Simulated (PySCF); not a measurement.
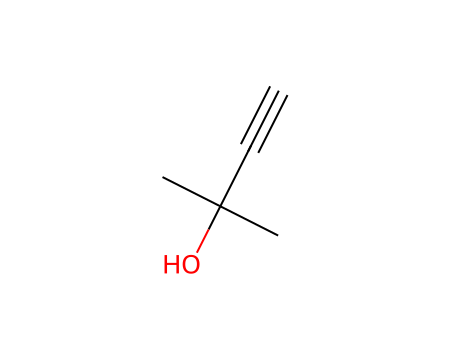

(Drawn from a calculation with PySCF.)

2D structure.

Question: Give its SMILES.

Answer: C#CC(C)(C)O

Question: Give the formula, hydrogens included.

Answer: C5H8O.

Question: An optimisation with PBE0-D3(BJ)/def2-SVP gave a structure of which point group?

Answer: C1.

Timing: the PBE0-D3(BJ)/def2-SVP geometry optimisation behind this (14 atoms in its input) needed 28 s on one thread (processor not recorded).
